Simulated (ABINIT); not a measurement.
# Atomic motion in the optical modes of Tl₂Se

Tl₂Se (space group Fm3̄m, No. 225). Drawn are two of the zone-centre modes. The arrows give direction and relative size of each atom's displacement. Modes computed with PBE in ABINIT (a plane-wave cutoff of 816 eV and 8 × 8 × 8 k-points), at the computed lattice constants.

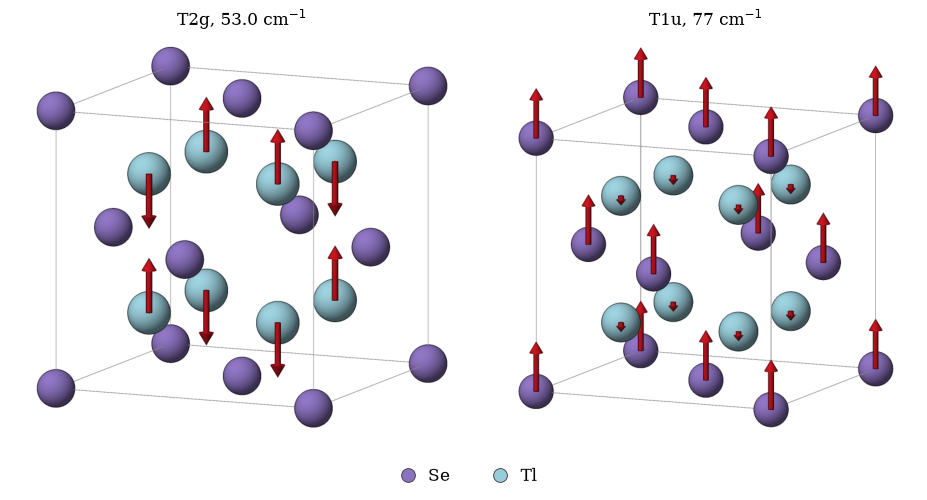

The T2g mode at 53.0 cm⁻¹ is threefold, so the motion can also point elsewhere; in it only Tl atoms move. The T1u mode at 77 cm⁻¹ is threefold, so the motion can also point elsewhere; in it Se has 84 % of the kinetic energy.

The structure was drawn up for calculations; no measured crystal of this kind stands behind it.

Measured cost of this study's runs, whether or not they are used above (ABINIT, PBE, Tl2Se, 3 atoms, k-mesh 8×8×8, cutoff 30 Ha), on shared hosts:

| run | hardware | wall time |
| --- | --- | --- |
| single point | 4 MPI ranks of Arm Neoverse V2 | 52 s |
| zone-centre linear response | 4 MPI ranks of Arm Neoverse V2 | 6.4 min |
| zone-centre analysis | 1 thread of Arm Neoverse V2 | 0.55 s |

Each time is that of one step. Some steps read the files of earlier runs, which need not all be listed here.
